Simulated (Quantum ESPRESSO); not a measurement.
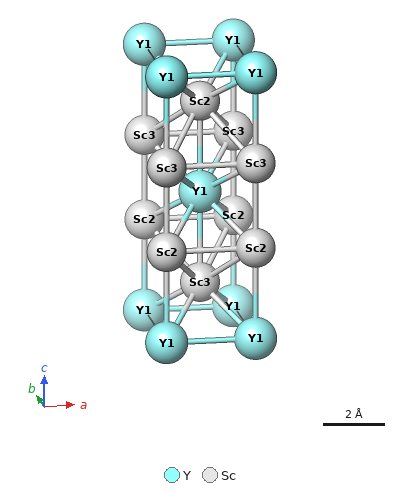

Fig. 1: The structure (ball-and-stick view of the cell 2 times as large as that of the calculation, set on its symmetry axes, seen slightly off an axis; atoms are numbered from 1 in the order of the input). An atom can appear more than once, as a periodic image. Near neighbours in the periodic cell (some may lie outside the picture): Y has 10 Sc at 2.95 to 3.11 Å and 2 Y at 2.99 Å; Sc has 7 Sc at 2.90 to 3.05 Å and 5 Y at 2.95 to 3.11 Å.

## Band-structure run of YSc$_{2}$

YSc$_{2}$ (Immm, 3 atoms in the cell), computed with Kohn-Sham DFT of a periodic cell, PBE with rVV10, PseudoDojo 0.4.1 SR LDA standard, no spin polarisation (Quantum ESPRESSO 7.5).

The structure was made by swapping elements on the sites of another compound; it need not be a known phase.

The program's output:
```
This program is part of the open-source Quantum ESPRESSO suite
     for quantum simulation of materials; please cite
         "P. Giannozzi et al., J. Phys.:Condens. Matter 21 395502 (2009);
         "P. Giannozzi et al., J. Phys.:Condens. Matter 29 465901 (2017);
         "P. Giannozzi et al., J. Chem. Phys. 152 154105 (2020);
          URL
     in publications or presentations arising from this work. More details at

     IMPORTANT: XC functional enforced from input :
     Exchange-correlation= SLA+PW+PBX+PBC+VV10
                           (   1   4   3   4  26   0   0)
     Any further DFT definition will be discarded
     Please, verify this is what you really want

     Message from routine setup:
     using ibrav=0 with symmetry is DISCOURAGED, use correct ibrav instead

     G-vector sticks info
     --------------------
     sticks:   dense  smooth     PW     G-vecs:    dense   smooth      PW
     Sum        2071    2071    657                35673    35673    6339

     Using Slab Decomposition

     bravais-lattice index     =            0
     lattice parameter (alat)  =       9.8880  a.u.
     unit-cell volume          =     383.5909 (a.u.)^3
     number of atoms/cell      =            3
     number of atomic types    =            2
     number of electrons       =        33.00
     number of Kohn-Sham states=           24
     kinetic-energy cutoff     =      78.0000  Ry
     charge density cutoff     =     312.0000  Ry
     scf convergence threshold =      6.0E-10
     mixing beta               =       0.5000
     number of iterations used =            8  plain     mixing
     Exchange-correlation= SLA+PW+PBX+PBC+VV10
                           (   1   4   3   4  26   0   0)

     celldm(1)=   9.888005  celldm(2)=   0.000000  celldm(3)=   0.000000
     celldm(4)=   0.000000  celldm(5)=   0.000000  celldm(6)=   0.000000

     crystal axes: (cart. coord. in units of alat)
               a(1) = (  -0.285922   0.397987   0.871696 )
               a(2) = (   0.285922  -0.397987   0.871696 )
               a(3) = (   0.285922   0.397987  -0.871696 )

     reciprocal axes: (cart. coord. in units 2 pi/alat)
               b(1) = (  0.000000  1.256322  0.573594 )
               b(2) = (  1.748727  0.000000  0.573594 )
               b(3) = (  1.748727  1.256322  0.000000 )

     PseudoPot. # 1 for Y  read from file:
     Y.upf
     Pseudo is Norm-conserving + core correction, Zval = 11.0
     Generated using ONCVPSP code by D. R. Hamann
     Using radial grid of 1724 points,  6 beta functions with:
                l(1) =   0
                l(2) =   0
                l(3) =   1
                l(4) =   1
                l(5) =   2
                l(6) =   2

     PseudoPot. # 2 for Sc read from file:
     Sc.upf
     Pseudo is Norm-conserving + core correction, Zval = 11.0
     Generated using ONCVPSP code by D. R. Hamann
     Using radial grid of 1622 points,  6 beta functions with:
                l(1) =   0
                l(2) =   0
                l(3) =   1
                l(4) =   1
                l(5) =   2
                l(6) =   2

     atomic species   valence    mass     pseudopotential
     Y                11.00    88.90580     Y ( 1.00)
     Sc               11.00    44.95590     Sc( 1.00)

      8 Sym. Ops., with inversion, found

   Cartesian axes

     site n.     atom                  positions (alat units)
         1        Y      tau(   1) = (   0.0000000   0.0000000   0.0000000  )
         2        Sc     tau(   2) = (   0.0000000   0.0000000   0.5944970  )
         3        Sc     tau(   3) = (   0.0000000   0.0000000   1.1488959  )

     number of k points=   216  Marzari-Vanderbilt smearing, width (Ry)=  0.0073

     Number of k-points >= 100: set verbosity='high' to print them.

     Dense  grid:    35673 G-vectors     FFT dimensions: (  60,  60,  60)

     Initial potential from superposition of free atoms

     starting charge      32.9917, renormalised to      33.0000

Carrying out rVV10 run using the following parameters:
Nqs =      20    Nr_points =    1024   r_max =   100.000
b_value =  6.30000    beta =  0.00901
     q_mesh =  0.00010000  0.00030000  0.00058939  0.00100810
               0.00161396  0.00249058  0.00375900  0.00559430
               0.00824984  0.01209221  0.01765183  0.02569619
               0.03733578  0.05417739  0.07854596  0.11380545
               0.16482331  0.23864234  0.34545298  0.50000000

Gradients computed in Reciprocal space

     Starting wfcs are   30 randomized atomic wfcs

     Self-consistent Calculation

     iteration #  1     ecut=    78.00 Ry     beta= 0.50
     Davidson diagonalization with overlap
     ethr =  1.00E-02,  avg # of iterations =  2.8

     Threshold (ethr) on eigenvalues was too large:
     Diagonalizing with lowered threshold

     Davidson diagonalization with overlap
     ethr =  8.57E-05,  avg # of iterations =  5.1

     total energy              =    -275.49223393 Ry
     estimated scf accuracy    <       0.03197134 Ry

     iteration #  2     ecut=    78.00 Ry     beta= 0.50
     Davidson diagonalization with overlap
     ethr =  9.69E-05,  avg # of iterations =  4.2

     total energy              =    -275.49570829 Ry
     estimated scf accuracy    <       0.05270508 Ry

     iteration #  3     ecut=    78.00 Ry     beta= 0.50
     Davidson diagonalization with overlap
     ethr =  9.69E-05,  avg # of iterations =  2.8

     total energy              =    -275.50415090 Ry
     estimated scf accuracy    <       0.00060719 Ry

     iteration #  4     ecut=    78.00 Ry     beta= 0.50
     Davidson diagonalization with overlap
     c_bands:  1 eigenvalues not converged
     c_bands:  1 eigenvalues not converged
     c_bands:  1 eigenvalues not converged
     c_bands:  1 eigenvalues not converged
     c_bands:  1 eigenvalues not converged
     c_bands:  1 eigenvalues not converged
     ethr =  1.84E-06,  avg # of iterations =  7.6

     total energy              =    -275.50443309 Ry
     estimated scf accuracy    <       0.00041671 Ry

     iteration #  5     ecut=    78.00 Ry     beta= 0.50
     Davidson diagonalization with overlap
     ethr =  1.26E-06,  avg # of iterations =  2.2

     total energy              =    -275.50450049 Ry
     estimated scf accuracy    <       0.00001408 Ry

     iteration #  6     ecut=    78.00 Ry     beta= 0.50
     Davidson diagonalization with overlap
     ethr =  4.27E-08,  avg # of iterations =  5.1

     total energy              =    -275.50450331 Ry
     estimated scf accuracy    <       0.00000574 Ry

     iteration #  7     ecut=    78.00 Ry     beta= 0.50
     Davidson diagonalization with overlap
     ethr =  1.74E-08,  avg # of iterations =  3.5

     total energy              =    -275.50450468 Ry
     estimated scf accuracy    <       0.00000069 Ry

     iteration #  8     ecut=    78.00 Ry     beta= 0.50
     Davidson diagonalization with overlap
     ethr =  2.10E-09,  avg # of iterations =  3.0

     total energy              =    -275.50450483 Ry
     estimated scf accuracy    <          6.9E-09 Ry

     iteration #  9     ecut=    78.00 Ry     beta= 0.50
     Davidson diagonalization with overlap
     ethr =  2.08E-11,  avg # of iterations =  6.3

     total energy              =    -275.50450484 Ry
     estimated scf accuracy    <          4.8E-09 Ry

     iteration # 10     ecut=    78.00 Ry     beta= 0.50
     Davidson diagonalization with overlap
     ethr =  1.45E-11,  avg # of iterations =  2.1

     End of self-consistent calculation

     Number of k-points >= 100: set verbosity='high' to print the bands.

     the Fermi energy is    14.1789 ev

!    total energy              =    -275.50450484 Ry
     estimated scf accuracy    <          4.0E-10 Ry
     smearing contrib. (-TS)   =       0.00018679 Ry
     internal energy E=F+TS    =    -275.50469163 Ry

     The total energy is F=E-TS. E is the sum of the following terms:
     one-electron contribution =     -64.46943920 Ry
     hartree contribution      =      45.97526775 Ry
     xc contribution           =     -49.11705395 Ry
     ewald contribution        =    -207.89346623 Ry

     convergence has been achieved in  10 iterations

     Forces acting on atoms (cartesian axes, Ry/au):

     atom    1 type  1   force =     0.00000000    0.00000000    0.00000000
     atom    2 type  2   force =    -0.00000000    0.00000000   -0.03940464
     atom    3 type  2   force =     0.00000000   -0.00000000    0.03940464

     Total force =     0.055727     Total SCF correction =     0.000008

     Computing stress (Cartesian axis) and pressure

          total   stress  (Ry/bohr**3)                   (kbar)     P=      264.49
   0.00188347  -0.00000000  -0.00000000          277.07       -0.00       -0.00
  -0.00000000   0.00189448  -0.00000000           -0.00      278.69       -0.00
   0.00000000  -0.00000000   0.00161605            0.00       -0.00      237.73

=------------------------------------------------------------------------------=
   JOB DONE.
=------------------------------------------------------------------------------=
```

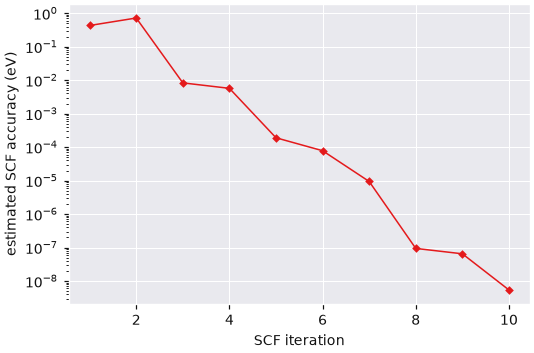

Fig. 2: Convergence of the self-consistent field: estimated SCF accuracy against the iteration. The field takes 10 iterations in all.

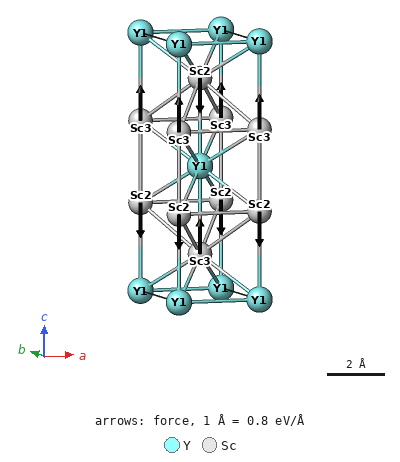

Fig. 3: Forces on the atoms as black arrows (ball-and-stick view of the cell 2 times as large as that of the calculation, set on its symmetry axes, seen slightly off an axis; atoms are numbered from 1 in the order of the input). The largest act on Sc2, Sc3 (1.01 eV/Å). The geometry is not a stationary point of this energy.

This output came from the following input.

Input file:
```
&CONTROL
  calculation = 'scf'
  prefix = 'pwscf'
  outdir = './tmp'
  pseudo_dir = './pseudo'
  tprnfor = .true.
  tstress = .true.
  disk_io = 'low'
/
&SYSTEM
  ibrav = 0
  nat = 3
  ntyp = 2
  ecutwfc = 78
  nbnd = 24
  input_dft = 'sla+pw+pbx+pbc+vv10'
  occupations = 'smearing'
  smearing = 'mv'
  degauss = 0.00734986
/
&ELECTRONS
  conv_thr = 6d-10
  electron_maxstep = 120
  mixing_beta = 0.5
/
ATOMIC_SPECIES
Y     88.9058 Y.upf
Sc    44.9559 Sc.upf
CELL_PARAMETERS angstrom
  -1.4960904500    2.0824701800    4.5611577500
   1.4960904500   -2.0824701800    4.5611577500
   1.4960904500    2.0824701800   -4.5611577500
ATOMIC_POSITIONS angstrom
Y      0.0000000000    0.0000000000    0.0000000000
Sc     0.0000000000    0.0000000000    3.1107094943
Sc     0.0000000000    0.0000000000    6.0116060057
K_POINTS automatic
11 11 11 0 0 0
```

File bands.in:
```
&CONTROL
  calculation = 'bands'
  prefix = 'pwscf'
  outdir = './tmp'
  pseudo_dir = './pseudo'
  disk_io = 'low'
  verbosity = 'high'
/
&SYSTEM
  ibrav = 0
  nat = 3
  ntyp = 2
  ecutwfc = 78
  nbnd = 24
  input_dft = 'sla+pw+pbx+pbc+vv10'
  occupations = 'smearing'
  smearing = 'mv'
  degauss = 0.00734986
/
&ELECTRONS
  conv_thr = 1d-08
  electron_maxstep = 120
  mixing_beta = 0.5
  diago_full_acc = .true.
/
ATOMIC_SPECIES
Y     88.9058 Y.upf
Sc    44.9559 Sc.upf
CELL_PARAMETERS angstrom
  -1.4960904500    2.0824701800    4.5611577500
   1.4960904500   -2.0824701800    4.5611577500
   1.4960904500    2.0824701800   -4.5611577500
ATOMIC_POSITIONS angstrom
Y      0.0000000000    0.0000000000    0.0000000000
Sc     0.0000000000    0.0000000000    3.1107094943
Sc     0.0000000000    0.0000000000    6.0116060057
K_POINTS crystal
60
 0.0000000000  0.0000000000  0.0000000000 1
-0.0395567292  0.0395567292  0.0395567292 1
-0.0791134583  0.0791134583  0.0791134583 1
-0.1186701875  0.1186701875  0.1186701875 1
-0.1582269167  0.1582269167  0.1582269167 1
-0.1977836458  0.1977836458  0.1977836458 1
-0.2373403750  0.2373403750  0.2373403750 1
-0.2768971041  0.2768971041  0.2768971041 1
-0.3428593843  0.3428593843  0.2109348240 1
-0.4088216644  0.4088216644  0.1449725439 1
-0.4747839445  0.4747839445  0.0790102638 1
-0.5000000000  0.5000000000  0.0000000000 1
-0.7500000000  0.2500000000  0.2500000000 1
-0.6875000000  0.1875000000  0.3125000000 1
-0.6250000000  0.1250000000  0.3750000000 1
-0.5625000000  0.0625000000  0.4375000000 1
-0.5000000000  0.0000000000  0.5000000000 1
-0.6115514479 -0.1384485521  0.6115514479 1
-0.7231028959 -0.2768971041  0.7231028959 1
-0.6859190799 -0.3140809201  0.6859190799 1
-0.6487352639 -0.3512647361  0.6487352639 1
-0.6115514479 -0.3884485521  0.6115514479 1
-0.5743676320 -0.4256323680  0.5743676320 1
-0.5371838160 -0.4628161840  0.5371838160 1
-0.5000000000 -0.5000000000  0.5000000000 1
-0.3750000000 -0.3750000000  0.3750000000 1
-0.2500000000 -0.2500000000  0.2500000000 1
-0.1250000000 -0.1250000000  0.1250000000 1
 0.0000000000  0.0000000000  0.0000000000 1
-0.0431590228  0.0431590228 -0.0431590228 1
-0.0863180456  0.0863180456 -0.0863180456 1
-0.1294770684  0.1294770684 -0.1294770684 1
-0.1726360912  0.1726360912 -0.1726360912 1
-0.2157951140  0.2157951140 -0.2157951140 1
-0.2589541368  0.2589541368 -0.2589541368 1
-0.3021131597  0.3021131597 -0.3021131597 1
-0.4010565798  0.1510565798 -0.1510565798 1
-0.5000000000  0.0000000000  0.0000000000 1
-0.5312500000  0.0312500000  0.0312500000 1
-0.5625000000  0.0625000000  0.0625000000 1
-0.5937500000  0.0937500000  0.0937500000 1
-0.6250000000  0.1250000000  0.1250000000 1
-0.6562500000  0.1562500000  0.1562500000 1
-0.6875000000  0.1875000000  0.1875000000 1
-0.7187500000  0.2187500000  0.2187500000 1
-0.7500000000  0.2500000000  0.2500000000 1
-0.5252160555  0.5252160555 -0.0790102638 1
-0.4973281935  0.4973281935 -0.1068981258 1
-0.4694403315  0.4694403315 -0.1347859878 1
-0.4415524696  0.4415524696 -0.1626738497 1
-0.4136646076  0.4136646076 -0.1905617117 1
-0.3857767456  0.3857767456 -0.2184495737 1
-0.3578888836  0.3578888836 -0.2463374357 1
-0.3300010216  0.3300010216 -0.2742252977 1
-0.3021131597  0.3021131597 -0.3021131597 1
-0.6978868403 -0.3021131597  0.3021131597 1
-0.6484151303 -0.3515848697  0.3515848697 1
-0.5989434202 -0.4010565798  0.4010565798 1
-0.5494717101 -0.4505282899  0.4505282899 1
-0.5000000000 -0.5000000000  0.5000000000 1
```

Launched with:
```bash
OMP_NUM_THREADS=1 pw.x -in pw.in > pw.out
OMP_NUM_THREADS=1 pw.x -in bands.in > bands.out
```

Key numbers:

```tsv
quantity	value
outcome	converged
space group (tolerance 0.01 Å)	Immm (71)
electrons treated	33
free energy	−3748.4297 eV
Fermi energy	14.179 eV
gap on the k-point mesh	none (metallic)
pressure	26.45 GPa
largest force (length of the vector)	1.013 eV/Å
hardware	1 thread of Intel Xeon @ 2.50GHz (Skylake/Cascade Lake), 16 GiB of memory available, shared host
wall time	16 min
peak memory	0.55 GiB
```

Remarks:

Further notes kept with the run: potentials made for another functional; rVV10 parameter b fitted to another functional. Points of doubt noted for this run: potentials made for another functional; rvv10 parameter b fitted to another functional. The cell is under a pressure of 26 GPa at this level, so it is not at its equilibrium volume.
